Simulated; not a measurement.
# TlBiPd3: a trial structure relaxed

Aim: relax a trial structure of TlBiPd3 and see where it ends.

Computed with an electronic-structure code (DFT PBE, scalar-relativistic, plane waves, PAW, unless a step's input says otherwise).

2 further runs of the same task are left out: 1 that didn't finish, 1 set aside as unsound or not needed.

### Step 1. Starting point

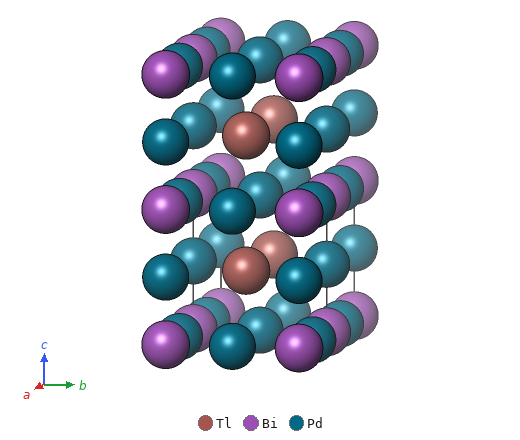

The starting structure, seen slightly off an axis (thallium brown, bismuth purple, palladium blue). 2×1×2 cells are drawn. Atoms on the faces are drawn again on the opposite ones.

Coordinates:

```cif
data_structure
_symmetry_space_group_name_H-M 'Pm-3m'
_symmetry_Int_Tables_number 221
_cell_length_a 4.4367
_cell_length_b 4.4367
_cell_length_c 4.4367
_cell_angle_alpha 90.000
_cell_angle_beta 90.000
_cell_angle_gamma 90.000
_cell_volume 87.33
loop_
_atom_site_label
_atom_site_type_symbol
_atom_site_symmetry_multiplicity
_atom_site_Wyckoff_symbol
_atom_site_fract_x
_atom_site_fract_y
_atom_site_fract_z
_atom_site_occupancy
Tl1 Tl 1 b 0.50000 0.50000 0.50000 1
Bi1 Bi 1 a 0.00000 0.00000 0.00000 1
Pd1 Pd 3 d 0.50000 0.00000 0.00000 1
```

The cell is invented: species swapped into a database cell of SrSnO3 (Pm-3m, No. 221), with Tl on the Sr sites, Bi on the Sn sites and Pd on the O sites. Its size is a rough estimate.

### Step 2. The guess as it stands, on a coarse mesh

Contents of input.yaml:

```yaml
crystal:
  lattice:
    - [4.43666818, 0.0, 0.0]
    - [0.0, 4.43666818, 0.0]
    - [0.0, 0.0, 4.43666818]
  atoms:
    - { symbol: Tl, position: [0.5, 0.5, 0.5] }
    - { symbol: Bi, position: [0.0, 0.0, 0.0] }
    - { symbol: Pd, position: [0.5, 0.0, 0.0] }
    - { symbol: Pd, position: [0.0, 0.5, 0.0] }
    - { symbol: Pd, position: [0.0, 0.0, 0.5] }
basis:
  ecutwfc: 420
kpoints:
  mp_grid: { grid: [4, 4, 4] }
hamiltonian:
  xc: pbe
scf:
  occupations: { method: gaussian, width: 0.1 }
  lower_state_search: "off"
output:
  forces: true
  stress: true
  eigenvalues: true
```

The run is started by

```bash
> dft run input.yaml --threads 1 --pin off --max-ram 2048MiB --backend cpu --events-out ev --progress --plain --runs-dir out
```

Log, cut to the lines that bear on the results:

```text
Warning: RAYON_NUM_THREADS=1 ignored (pool sized by the plan → 1); use --threads N
[...]
Pseudopotentials: kind: paw
Pseudopotential: Tl, paw, valence charge 13, recommended cutoff 420 eV (normal), Tl.paw
Pseudopotential: Bi, paw, valence charge 15, recommended cutoff 420 eV (normal), Bi.paw
Pseudopotential: Pd, paw, valence charge 18, recommended cutoff 420 eV (normal), Pd.paw
Functional definition: PBE
[...]
Crystal: 5 atoms, lattice volume = 87.331 Å³
Basis set: ecut = 420 eV, 1743 PW (Γ), exchange–correlation on 60×60×60 points (8 copies of the dense FFT grid, shifted against one another)
Bands: 50, of which v1, the nominal top of the filled ones, is band 41 counted from 1 (40 counted from 0)
[...]
SCF converged after 7 iterations
Free energy (F): -44749.721458 eV
[...]
E sigma→0 (E₀):  -44749.711269 eV
Entropy (-TS):   -0.020377 eV (-4.075 meV/atom)
Fermi energy:    18.610755 eV
[...]
--- Forces (eV/Å), atoms counted from 1 ---
  atom   1  Tl     0.00000000     0.00000000     0.00000000
  atom   2  Bi    -0.00000000     0.00000000    -0.00000000
  atom   3  Pd     0.00000000    -0.00000000     0.00000000
  atom   4  Pd     0.00000000     0.00000000     0.00000000
  atom   5  Pd     0.00000000    -0.00000000     0.00000000
[...]
--- Stress (GPa, compression-positive) ---
       74.926982       0.000000       0.000000
        0.000000      74.926982       0.000000
        0.000000       0.000000      74.926982
  P = ⅓ Tr σ = 74.9270 GPa (749.270 kbar)
--- Band table (eV; the first three rows and the last of 10) ---
[...]
```

Wall time 2.5 s (1 thread of Arm Neoverse V2, shared host); peak memory 0.35 GiB.

The probe gives pressure 74.9 GPa, largest force 0.00 eV/Å, gap on this mesh none (metal). A cheap, loose relaxation comes first.

(Part 1 of 3 ends here.)
